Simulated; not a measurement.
# Band gap in an electric field: honeycomb SnS bilayer, AA'

Runs of a honeycomb SnS bilayer, AA', by PBEsol; each point is a run of its own. Spin–orbit coupling is left out.

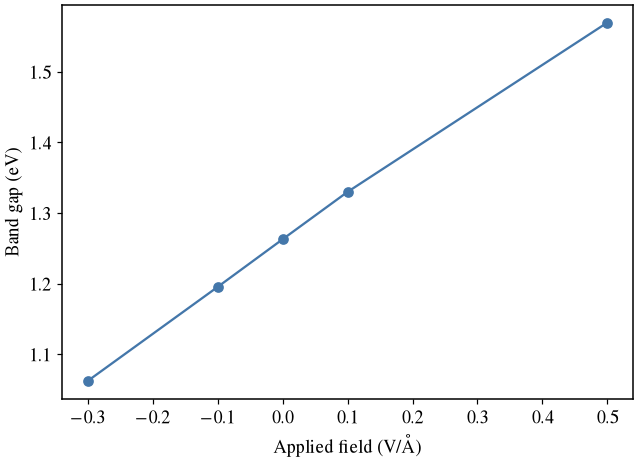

Without a field the gap is 1.26 eV; at 0.5 V/Å it is 1.57 eV.

| Applied field (V/Å) | Band gap (eV) |
| --- | --- |
| −0.3 | 1.06 |
| −0.1 | 1.20 |
| 0 | 1.26 |
| 0.1 | 1.33 |
| 0.5 | 1.57 |

Unless a measurement is named, the values are calculated.

Measured cost of this study's runs, whether or not they are used above (PBEsol-D3(BJ), SnS, 4 atoms, k-mesh 12×12×1, cutoff 420 eV), all on 4 threads of Arm Neoverse V2, shared host:

| run | runs | wall time |
| --- | --- | --- |
| SCF, bands and DOS | 2 | 13 s each |
| SCF and bands | 3 | 7.1 to 7.3 s each |
